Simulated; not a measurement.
# RhCl₃ monolayer: electron bands

RhCl₃ monolayer, a = 5.995 Å in the plane. The plot shows bands computed with PBE (a plane-wave cutoff of 420 eV and 12 × 12 × 1 k-points). Zero is the top of the valence band.

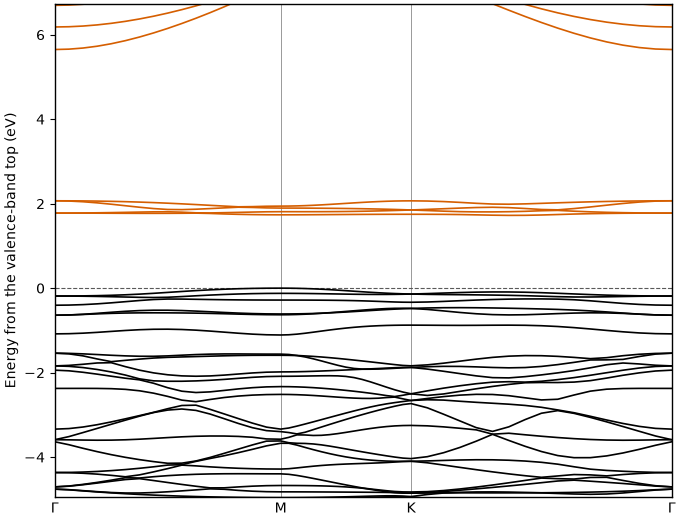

Along this path the valence-band top lies at M and the conduction-band bottom between K and Γ (about 38 % of the way from K). The gap between them is 1.72 eV and indirect; the smallest vertical gap is 1.74 eV, at M. Another minimum, at M, lies only 13 meV higher. The top valence bands (5 of them) reach down to −0.6 eV. A gap of 0.2 eV parts them from the next set. PBE as a rule gives too small a gap, so the measured one is probably larger. The run leaves out spin–orbit coupling, which splits some of these bands by up to a few tenths of an eV.

| point | highest filled (eV) | lowest empty (eV) | difference (eV) |
| --- | --- | --- | --- |
| Γ | −0.19 | 1.78 | 1.96 |
| M | 0.00 | 1.74 | 1.74 |
| K | −0.14 | 1.75 | 1.89 |

Run time: 55 s on 2 threads of Arm Neoverse V2, shared host (SCF, bands and DOS, PBE-D3(BJ), RhCl3, 8 atoms, k-mesh 12×12×1, cutoff 420 eV).
